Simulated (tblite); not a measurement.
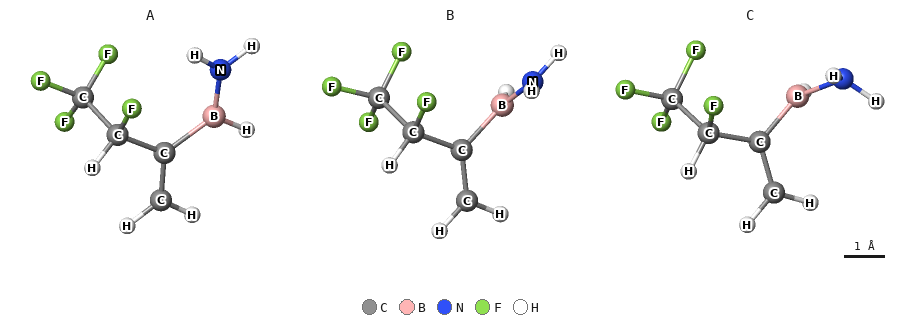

3 geometries from one relaxation of C$_{4}$H$_{6}$BF$_{4}$N, in shuffled order. The picture is a ball-and-stick view, seen face on.

Computed with GFN2-xTB geometry optimisation, gas phase (tblite 0.8.0). 

Order the frames from highest to lowest energy.

Answer. C, B, A. They are steps 0, 60, 115, at +143.4 kJ/mol, +6.68 kJ/mol relative to the last. The largest move after the best rigid fit is that of an H atom, 1.57 Å. By element the largest moves are H 1.57 Å, B 0.69 Å, N 0.61 Å, C 0.54 Å, F 0.47 Å. Among the contacts that change: B–N 1.512 → 1.374 Å, C–F 1.391 → 1.340 Å, H–N 1.046 → 1.006 Å, C–C 1.476 → 1.512 Å. Bond angles that change, for instance: B–N–H 109.7° → 123.0°, B–N–H 114.4° → 124.7°, F–C–H 112.1° → 106.5°. Among other motions, groups turn about C–C by about 20°. The energy falls by 143.4 kJ/mol in 115 geometry steps.

The GFN2-xTB geometry optimisation behind this (16 atoms in its input) took 0.76 s on one thread of Arm Neoverse V1, with a peak memory of 0.18 GiB. The host was shared, so the time is rough.
